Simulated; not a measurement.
# Nudged elastic band, with input and output: BH3Cl

The run: nudged elastic band of BH3Cl, multiplicity 2. Method and program: UKS PBE-D4/6-31G.

One setting was made poor on purpose. It belongs to a series of runs on one base structure; here: band between the two ends. Figures and captions count atoms from 1; the log counts them from 0 in places.

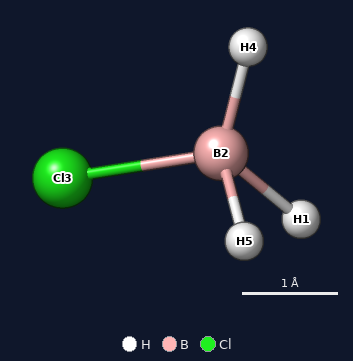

Fig. 1: The structure as given in the input (ball-and-stick view, seen at a tilt; atoms are numbered from 1 in the order of the input). Bond lengths as drawn: B–Cl 1.84 Å and B–H 1.19 to 1.27 Å.

**Input file**
```yaml
crystal:
  periodic: [false, false, false]
  atoms:
    - { symbol: H, position_ang: [-0.549637, -0.562885, 0.91662] }
    - { symbol: B, position_ang: [0.130202, 0.086813, 0.068359] }
    - { symbol: Cl, position_ang: [0.26196, -0.903407, -1.477826] }
    - { symbol: H, position_ang: [1.11801, 0.648716, 0.430272] }
    - { symbol: H, position_ang: [-0.960535, 0.730662, 0.062575] }
magnetization:
  spin_polarized: true
  initial_magnetization: 1
basis:
  gaussian: { orbitals: "6-31G" }
hamiltonian:
  xc: pbe
  dispersion: d4
neb:
  order_check: false
  images: 5
  f_tol: 0.05
  max_iterations: 60
  initial_path: linear
  final_atoms:
    - { symbol: H, position_ang: [-1.13683537, -2.90252685, 1.75477553] }
    - { symbol: B, position_ang: [0.3159628, 0.8933418, -0.40346317] }
    - { symbol: Cl, position_ang: [-0.01001994, -0.83476333, -0.7691358] }
    - { symbol: H, position_ang: [1.36736894, 1.15950293, 0.10027892] }
    - { symbol: H, position_ang: [-0.53647643, 1.68434445, -0.68245549] }
```

Run on 1 thread of Arm Neoverse V2, 24 GiB of memory available, shared host.

Launch command:
```bash
dft run input.yaml --threads 1 --pin off --max-ram 2048MiB --backend cpu --events-out ev --progress --plain --runs-dir out
```

**Log**
```
Engine: dft, aarch64-unknown-linux-gnu
Functional definition: PBE
  parameter kappa = 0.804
  parameter beta = 0.06672455060314922
  exchange = pbe_x(kappa = kappa, mu = beta*pi^2/3)
  correlation = pbe_c(beta = beta)
386 factors; integrals over basis functions are off by at most 2.1e-4 eV
mean field evaluation 1: about -13236.4474 eV, gradient 1.6e1 eV
mean field evaluation 2: about -13233.9364 eV, gradient 2.4e1 eV
mean field evaluation 4: about -13238.6338 eV, gradient 1.6e0 eV
mean field evaluation 8: about -13238.6526 eV, gradient 1.3e-2 eV
mean field evaluation 16: about -13237.0426 eV, gradient 1.8e0 eV
mean field -13238.65255166 eV, -486.5115077925 hartree, gradient 4.5e-5 eV, S^2 0.751536; 1 other end points of the search recorded, 0 dependent functions left out
the calculation of the forces begins
reference -13238.65257343 eV, -486.5115085926 hartree; 13, 12 occupied and 15, 16 virtual orbitals, 386 factors
387 factors; integrals over basis functions are off by at most 2.3e-4 eV
mean field evaluation 32: about -13237.7917 eV, gradient 4.0e-5 eV
mean field -13237.79173869 eV, -486.4798734995 hartree, gradient 4.0e-5 eV, S^2 0.750004; 0 other end points of the search recorded, 0 dependent functions left out
[... from here on the field's lines of each further geometry are left out, up to the last ...]
NEB iter   1: max|band force component| = 3.717e0 eV/Å  barrier→ = 1.2749 eV  barrier← = 0.4087 eV  Δτ_max = 0.1911 Å  (189 SCF iters)
NEB iter   2: max|band force component| = 1.921e0 eV/Å  barrier→ = 1.0906 eV  barrier← = 0.2244 eV  Δτ_max = 0.0983 Å  (126 SCF iters)
NEB iter   3: max|band force component| = 1.102e0 eV/Å  barrier→ = 0.9236 eV  barrier← = 0.0574 eV  Δτ_max = 0.0854 Å  (115 SCF iters)
NEB iter   4: max|band force component| = 5.654e-1 eV/Å  barrier→ = 0.8822 eV  barrier← = 0.0161 eV  Δτ_max = 0.0479 Å  (112 SCF iters)
NEB iter   5: max|band force component| = 1.969e-1 eV/Å  barrier→ = 0.8750 eV  barrier← = 0.0088 eV  CI = image 4  Δτ_max = 0.0469 Å  (110 SCF iters)
NEB iter   6: max|band force component| = 9.978e-2 eV/Å  barrier→ = 0.8720 eV  barrier← = 0.0058 eV  CI = image 4  Δτ_max = 0.0430 Å  (108 SCF iters)
NEB iter   7: max|band force component| = 1.322e-1 eV/Å  barrier→ = 0.8696 eV  barrier← = 0.0035 eV  CI = image 4  Δτ_max = 0.0215 Å  (105 SCF iters)
NEB iter   8: max|band force component| = 1.205e-1 eV/Å  barrier→ = 0.8689 eV  barrier← = 0.0027 eV  CI = image 4  Δτ_max = 0.0430 Å  (106 SCF iters)
NEB iter   9: max|band force component| = 2.740e-1 eV/Å  barrier→ = 0.8701 eV  barrier← = 0.0039 eV  CI = image 5  Δτ_max = 0.0215 Å  (109 SCF iters)
NEB iter  10: max|band force component| = 1.776e-1 eV/Å  barrier→ = 0.8681 eV  barrier← = 0.0020 eV  CI = image 5  Δτ_max = 0.0428 Å  (109 SCF iters)
NEB iter  11: max|band force component| = 3.036e-1 eV/Å  barrier→ = 0.8676 eV  barrier← = 0.0015 eV  CI = image 4  Δτ_max = 0.0215 Å  (109 SCF iters)
NEB iter  12: max|band force component| = 2.251e-1 eV/Å  barrier→ = 0.8663 eV  barrier← = 0.0001 eV  CI = image 5  Δτ_max = 0.0430 Å  (101 SCF iters)
the calculation of the forces begins
reference -13237.79227135 eV, -486.4798930744 hartree; 13, 12 occupied and 15, 16 virtual orbitals, 387 factors
387 factors; integrals over basis functions are off by at most 2.3e-4 eV
mean field -13237.79092159 eV, -486.4798434715 hartree, gradient 2.0e-5 eV, S^2 0.750004; 1 other end points of the search recorded, 0 dependent functions left out
the calculation of the forces begins
reference -13237.79095145 eV, -486.4798445689 hartree; 13, 12 occupied and 15, 16 virtual orbitals, 387 factors
NEB iter  13: max|band force component| = 2.411e-2 eV/Å  barrier→ = 0.8662 eV  barrier← = 0.0001 eV  CI = image 5  Δτ_max = 0.0000 Å  (220 SCF iters)
```

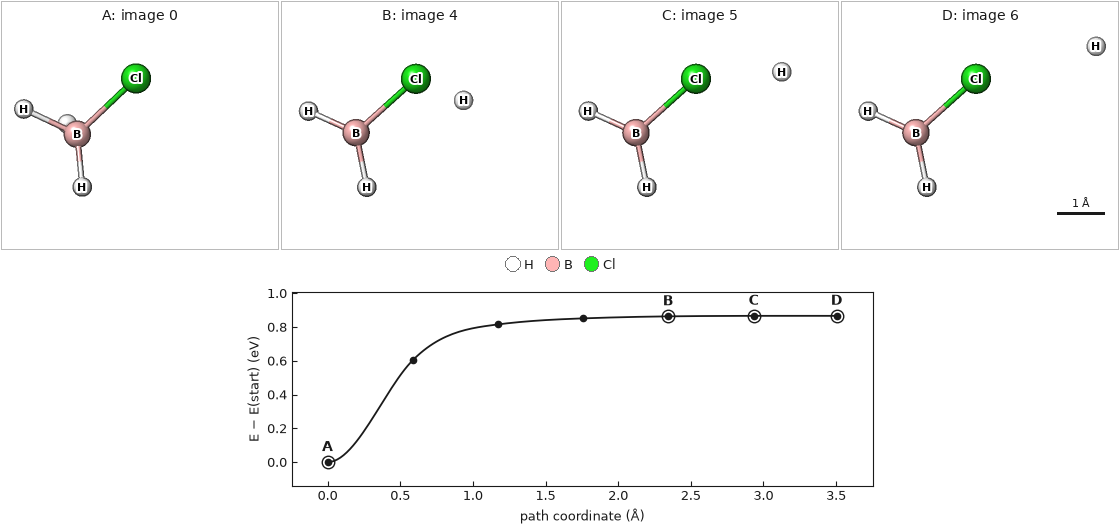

Fig. 2: Images of the last band (counted from 0; ball-and-stick, seen at a tilt) above the energy along the path; the line is a cubic interpolation that uses the forces. The highest image is number 5, 0.866 eV above the start and 0.000 eV above the end (the climbing image); the end lies 0.866 eV above the start. The path is 3.51 Å long. The band converged in 13 iterations.

```
Total energy: -13237.83952493 eV, -486.4816296114 hartree
Atom 0 at    -0.652646    -2.595003     1.867749 Å, force    -0.000453    -0.000489     0.002201 eV/Å
Atom 1 at     0.167606     0.812040    -0.403648 Å, force     0.001062    -0.016890    -0.012092 eV/Å
Atom 2 at     0.120813    -0.864283    -1.048951 Å, force     0.000522     0.009127     0.001327 eV/Å
Atom 3 at     1.201706     1.191365     0.061885 Å, force    -0.003905     0.004557     0.003475 eV/Å
Atom 4 at    -0.837478     1.455780    -0.477035 Å, force     0.002774     0.003695     0.005089 eV/Å
Dipole moment:     0.005063     0.197051     0.077928 e Å
this run last wrote the band of iteration 13 to [file]
```

**The last band as extended XYZ (Å, eV, eV/Å)**
```
5
Properties=species:S:1:pos:R:3:forces:R:3 image=0 energy=-13238.70573
H    -0.5496   -0.5629    0.9166    0.0019   0.0036   0.0059
B     0.1302    0.0868    0.0684    0.0028   0.0028   0.0058
Cl    0.2620   -0.9034   -1.4778   -0.0005  -0.0031  -0.0115
H     1.1180    0.6487    0.4303   -0.0006  -0.0020   0.0036
H    -0.9605    0.7307    0.0626   -0.0037  -0.0013  -0.0038
5
Properties=species:S:1:pos:R:3:forces:R:3 image=1 energy=-13238.10222
H    -0.4854   -0.8452    1.2496    0.2496   0.5262  -0.6021
B     0.0741    0.2753   -0.1106   -0.1136  -0.2147   0.2728
Cl    0.2586   -0.9409   -1.4609   -0.0257  -0.0612   0.0600
H     1.0891    0.5863    0.4519   -0.0464  -0.1241   0.1350
H    -0.9365    0.9244   -0.1300   -0.0639  -0.1260   0.1343
5
Properties=species:S:1:pos:R:3:forces:R:3 image=2 energy=-13237.89021
H    -0.6455   -1.1853    1.6029    0.0249   0.0760  -0.0500
B     0.1421    0.4122   -0.2691   -0.0075  -0.0154   0.0261
Cl    0.2881   -0.8894   -1.5063    0.0049   0.0013  -0.0168
H     1.1134    0.6620    0.3831   -0.0092  -0.0302   0.0195
H    -0.8981    1.0004   -0.2106   -0.0131  -0.0317   0.0213
5
Properties=species:S:1:pos:R:3:forces:R:3 image=3 energy=-13237.85447
H    -0.7181   -1.6519    1.8179    0.0039   0.0211  -0.0037
B     0.1695    0.5462   -0.3427   -0.0016   0.0003   0.0061
Cl    0.2612   -0.8531   -1.4668    0.0046   0.0032  -0.0143
H     1.1526    0.8149    0.2831   -0.0021  -0.0126   0.0060
H    -0.8651    1.1439   -0.2915   -0.0047  -0.0120   0.0060
5
Properties=species:S:1:pos:R:3:forces:R:3 image=4 energy=-13237.84251
H    -0.7114   -2.1241    1.8535   -0.0008   0.0042   0.0052
B     0.1762    0.6807   -0.3756   -0.0058   0.0209   0.0102
Cl    0.1932   -0.8729   -1.2751    0.0066  -0.0150  -0.0199
H     1.1871    1.0135    0.1696    0.0042  -0.0076   0.0020
H    -0.8451    1.3026   -0.3724   -0.0041  -0.0026   0.0025
5
Properties=species:S:1:pos:R:3:forces:R:3 image=5 energy=-13237.83950
H    -0.6526   -2.5950    1.8677   -0.0005  -0.0005   0.0022
B     0.1676    0.8120   -0.4036    0.0011  -0.0169  -0.0121
Cl    0.1208   -0.8643   -1.0490    0.0005   0.0091   0.0013
H     1.2017    1.1914    0.0619   -0.0039   0.0046   0.0035
H    -0.8375    1.4558   -0.4770    0.0028   0.0037   0.0051
5
Properties=species:S:1:pos:R:3:forces:R:3 image=6 energy=-13237.83957
H    -0.5070   -3.0344    1.8254   -0.0004  -0.0013   0.0006
B     0.1369    0.9292   -0.4224   -0.0013   0.0009   0.0011
Cl    0.0331   -0.8290   -0.7747    0.0004   0.0013   0.0000
H     1.1843    1.3494   -0.0268    0.0004   0.0000  -0.0011
H    -0.8473    1.5846   -0.6015    0.0009  -0.0010  -0.0005
```

**Key numbers**

```json
{"quantity": "outcome", "value": "converged"}
{"quantity": "highest image above the start", "value": "0.866 eV"}
{"quantity": "highest image above the end", "value": "0.000 eV"}
{"quantity": "wall time", "value": "49 s"}
{"quantity": "peak memory", "value": "0.18 GiB"}
```

**Notes**

A deliberately poor setting: straight start. Whether the highest image is a saddle point, and of what order, was not checked.
